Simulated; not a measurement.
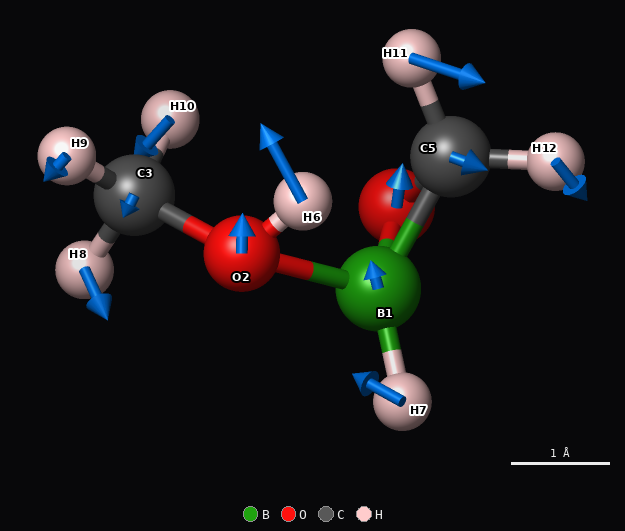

This is a relaxation of C2H7BO2 (started from a transition state, displaced along its imaginary mode). The starting structure is drawn; blue arrows show the displacements, at their true length. The two geometries are superimposed by the best rigid fit.

Style: ball-and-stick. Shown at a tilt.

Computed with RKS PBE0-D4/def2-TZVP.

Input file:
```yaml
crystal:
  periodic: [false, false, false]
  atoms:
    - {symbol: B, position_ang: [-0.266224, 0.882842, -0.739395]}
    - {symbol: O, position_ang: [0.335934, -0.698272, -0.707133]}
    - {symbol: C, position_ang: [-0.368882, -1.650369, 0.124234]}
    - {symbol: O, position_ang: [-0.901766, 1.243270, 0.430316]}
    - {symbol: C, position_ang: [0.540393, 1.467627, 0.450488]}
    - {symbol: H, position_ang: [0.881320, -0.181388, -0.297837]}
    - {symbol: H, position_ang: [-0.475386, 1.173664, -1.877289]}
    - {symbol: H, position_ang: [-1.298442, -1.956683, -0.368020]}
    - {symbol: H, position_ang: [0.278249, -2.515048, 0.241466]}
    - {symbol: H, position_ang: [-0.613741, -1.202666, 1.083463]}
    - {symbol: H, position_ang: [1.005733, 0.952736, 1.312624]}
    - {symbol: H, position_ang: [0.882712, 2.484287, 0.347083]}
basis:
  gaussian: {orbitals: def2-TZVP}
hamiltonian: {xc: pbe0, dispersion: d4}
relax: {f_tol: 0.005, max_steps: 200}
```

Command:
```bash
dft run in.yaml --threads 4 --pin off --events-out ev --progress --plain --max-ram 9574MiB
```

Which element moves most?

Hydrogen: up to 0.93 Å, against 0.48 Å for oxygen.

Describe the change and its energy.

After 18 accepted moves (19 points after the start) the energy has fallen by 106.1 kJ/mol. Largest force component: 6.7 eV/Å at the start, 0.0023 eV/Å at the end. The line search rejected the trial step at point 12 of the run, counted from 0. H11 moves most after the best rigid fit: 0.93 Å. Largest moves by element: H 0.93 Å, O 0.48 Å, C 0.41 Å, B 0.31 Å. Near-neighbour distances that change, for instance: O2–H6 0.856 → 0.966 Å, B1–O2 1.692 → 1.647 Å, B1–O4 1.379 → 1.406 Å, B1–C5 1.552 → 1.529 Å. Among the angles between lasting bonds that change: B1–O2–H6 70.8° → 105.3°, O2–B1–C5 98.8° → 111.9°, C3–O2–H6 115.7° → 109.4°. Among other motions, torsion angles change about B1–O2 by about 45°. The run took 27 s on 4 threads of Intel Xeon 6975P-C, with other jobs on the host.
